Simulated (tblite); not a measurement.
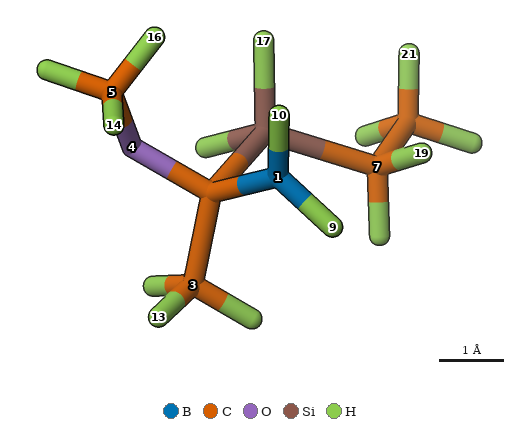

The structure (stick view, seen at a tilt; atoms are numbered from 1 in the order of the input).

**Run report: C₅H₁₅BOSi, frequency calculation**

System: C₅H₁₅BOSi.
Method: GFN2-xTB harmonic vibrations, gas phase (tblite 0.8.0).

It belongs to a series of runs on one base structure; here: H on C replaced by OCH3.

**Input file**
```
{"job": {"kind": "ir", "xc": "GFN2-xTB", "basis": "xTB"}, "charge": 0, "multiplicity": 1}
B     -1.309222    -0.685053     1.184232
C     -1.148382    -0.173073    -0.243604
C     -1.276068    -1.166208    -1.394120
O     -1.700290     1.074470    -0.706890
C     -2.547140     1.769225     0.160668
Si     0.690592     0.489968    -0.137730
C      2.022141    -0.760660     0.390674
C      3.424762    -0.176172     0.277193
H     -1.032594    -1.803965     1.389624
H     -1.634594    -0.003590     2.077347
H     -0.672849    -2.049261    -1.203992
H     -0.961615    -0.708157    -2.329547
H     -2.315264    -1.474805    -1.503809
H     -3.372077     1.134822     0.504805
H     -2.943839     2.609012    -0.411049
H     -2.012712     2.154205     1.035996
H      0.695074     1.652954     0.759134
H      0.939948     0.961015    -1.505216
H      1.853442    -1.082592     1.420075
H      1.966457    -1.660990    -0.223968
H      3.523956     0.697410     0.915595
H      3.626791     0.131989    -0.745177
H      4.178730    -0.903560     0.572779
```

The first line tells a small driver script what to run in tblite; the rest is the geometry in Å.

Run as:
```bash
OMP_NUM_THREADS=1 python <driver script> task.json out
```

**Log**
```
mode    cm-1     km/mol
  1      48.0      1.09
  2      56.3      0.59
  3      82.5      0.37
  4      94.8      5.65
  5     155.4      2.06
  6     190.7      3.81
  7     203.3      1.49
  8     225.1      0.71
  9     237.0      2.18
 10     240.6      0.29
 11     299.0      4.00
 12     326.9      5.07
 13     358.6      3.30
 14     423.2      9.18
 15     434.7     22.43
 16     469.9     14.36
 17     609.1      8.89
 18     641.4     33.70
 19     704.2     34.09
 20     728.8     45.78
 21     736.0    204.23
 22     772.9    140.62
 23     789.6    209.65
 24     816.2    147.45
 25     832.5     54.53
 26     957.0      0.32
 27     973.8      9.52
 28    1018.6     11.99
 29    1062.8     35.13
 30    1077.1     44.26
 31    1081.6      7.47
 32    1121.4     58.73
 33    1132.0     14.78
 34    1152.7     21.19
 35    1186.5     53.58
 36    1235.5      2.04
 37    1284.6      7.55
 38    1301.4     44.16
 39    1397.3      3.55
 40    1403.4      0.08
 41    1418.5      0.39
 42    1467.7      4.00
 43    1474.6      1.99
 44    1482.1      3.33
 45    1496.2      3.74
 46    1508.3      1.90
 47    1511.0      4.27
 48    1513.1      1.30
 49    2220.5    391.45
 50    2242.7    153.95
 51    2629.9    119.89
 52    2655.9    153.74
 53    2909.3     50.45
 54    2931.1     45.87
 55    2965.2     33.57
 56    2978.6     28.25
 57    3000.5     27.95
 58    3002.9     35.40
 59    3017.8     45.44
 60    3024.7     28.92
 61    3039.7     48.49
 62    3042.1     30.90
 63    3047.0     29.88
```

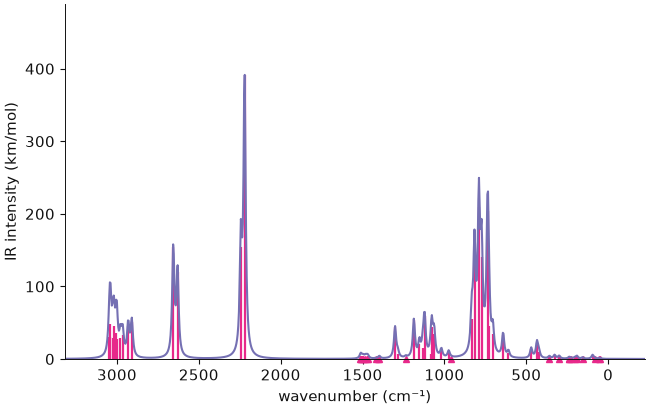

Harmonic infrared spectrum, unscaled: sticks (degenerate modes added up, dark ones marked on the axis) with a Lorentzian envelope of 16 cm⁻¹ full width, scaled to the tallest stick. 63 modes from 48 to 3047 cm⁻¹, none imaginary. The strongest line is at 2220 cm⁻¹ (391 km/mol).

**Results in brief**

```json
{"quantity": "outcome", "value": "converged"}
{"quantity": "total energy", "value": "−689.9129 eV"}
{"quantity": "zero-point energy", "value": "117.8560 kcal/mol"}
{"quantity": "hardware", "value": "1 CPU thread, shared host"}
{"quantity": "wall time", "value": "3.3 s"}
{"quantity": "peak memory", "value": "0.18 GiB"}
```

Hardware used: one thread of Intel Xeon at 2.5 GHz. The machine was shared with other jobs.
